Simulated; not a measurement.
# BGaH₃N (SMILES B=[N][GaH2]): what the fields show

Input file:

```
crystal:
  periodic: [false, false, false]
  atoms:
    - {symbol: B, position_ang: [-0.825867, -0.179633, -0.776329]}
    - {symbol: Ga, position_ang: [-2.089019, 2.285797, 0.598610]}
    - {symbol: N, position_ang: [-1.338579, 0.821530, -0.218158]}
    - {symbol: H, position_ang: [-0.347222, -1.114267, -1.297396]}
    - {symbol: H, position_ang: [-1.245326, 3.611075, 0.598248]}
    - {symbol: H, position_ang: [-3.514138, 2.094807, 1.231660]}
basis:
  gaussian:
    orbitals: def2-TZVPD
output:
  forces: true
  orbitals: {seedname: orbitals}
hamiltonian:
  xc: pbe0
```

Launched as:

```sh
dft run input.yaml --threads 1 --pin off --max-ram 2610MiB --events-out events.jsonl --progress --plain --runs-dir runs
```

Geometry: B3LYP/6-31G*.

The calculation used an electronic-structure code, isolated molecule in a Gaussian basis; Kohn-Sham density functional theory, functional PBE0.

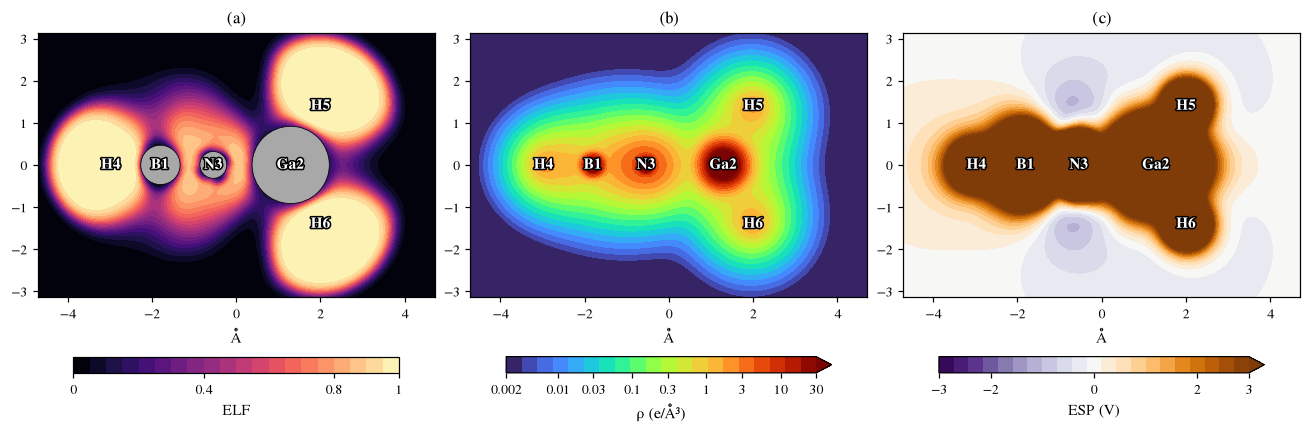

Figure 1. (a) ELF; (b) total electron density; (c) molecular electrostatic potential on the molecular plane. Grey discs cover the atomic cores in the ELF map.

What do the fields say about this system?

The section cuts through B, Ga, N and H sites.
B–N (1.26 Å): the density is about 2.5 e/Å³ at the midpoint; the ELF peaks at about 0.85 between the atoms (a polar covalent bond).
Ga–N (1.84 Å): the density is about 0.88 e/Å³ at the midpoint; the ELF peaks at about 0.90 in the valence shell of N, 0.6 Å from its nucleus, and is about 0.30 at the midpoint.
B–H (1.17 Å): ρ is about 1.3 e/Å³ halfway; the ELF climbs to about 1 towards the hydrogen, as it does in any bond to H: an ordinary covalent bond to hydrogen.
Ga–H (1.57 Å): ρ at the midpoint is about 0.99 e/Å³; the ELF climbs to about 1 towards the hydrogen.
In this plane, outside the dense part of the molecule, the potential is most negative (−1.1 V) near N3.

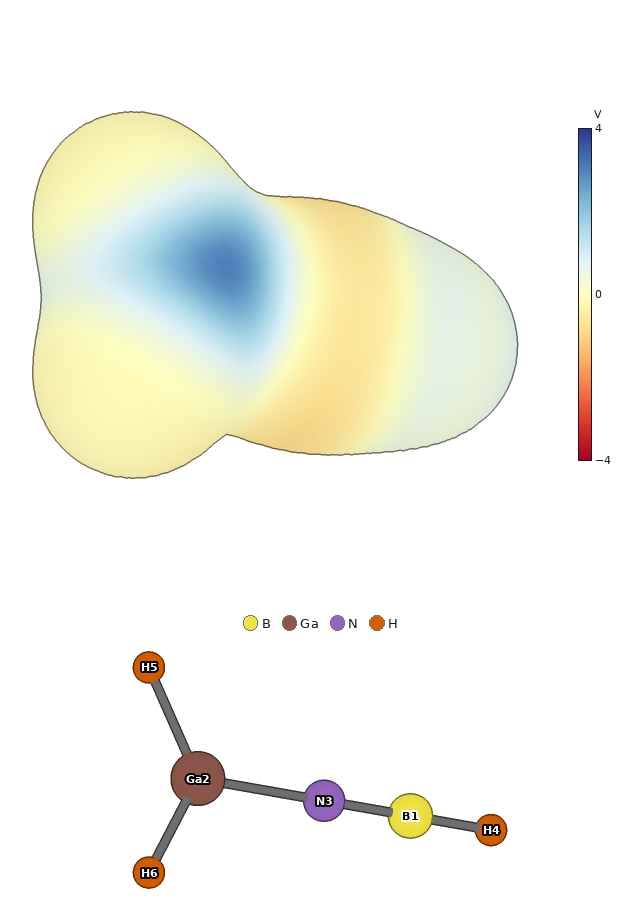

Figure 2. The electrostatic potential painted on the density surface at 0.002 e/bohr³, seen at a tilt; red is negative and blue positive. The bare structure is drawn below in the same view.

Where is the surface potential most negative and most positive?

The most negative region (about −0.8 V) lies over N3, the most positive (about +2.9 V) over Ga2.

How polar is the molecule by this calculation?

Its dipole moment is 0.38 D.

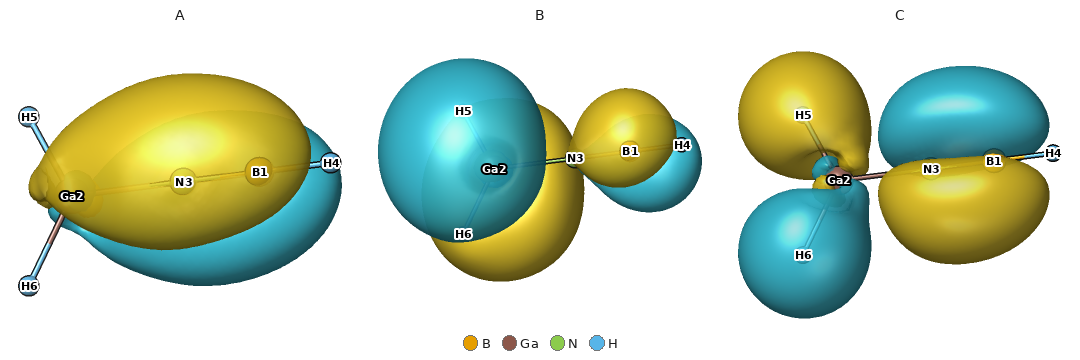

Figure 3. Three frontier orbitals at ±0.06 Å⁻³ᐟ² (yellow and cyan are the two phases), in no order.

Which picture is the HOMO−1, the HOMO and the LUMO?

A is the HOMO−1 (−8.47 eV). Its weight (Hirshfeld) is mainly on N3 (about 60 %), B1 (about 25 %) and Ga2 (about 10 %); it changes sign across the molecular plane (π type); π-bonding across B1–N3. C is the HOMO (−7.80 eV). By Hirshfeld shares it lies mainly on N3 (about 40 %), B1 (about 20 %), Ga2 (about 15 %), H5 (about 10 %) and H6 (about 10 %); it is symmetric in the molecular plane (an in-plane orbital: σ, lone-pair or in-plane π type). B is the LUMO (−1.50 eV). Its weight (Hirshfeld) is mainly on Ga2 (about 70 %) and B1 (about 10 %); it changes sign across the molecular plane (π type).

What is the HOMO–LUMO gap?

6.30 eV between the orbital energies.

Timing: the run behind this (6 atoms in its input) took 8.7 s on one thread of Intel Xeon at 2.5 GHz (Skylake/Cascade Lake). The host was shared, and the program was a development build.
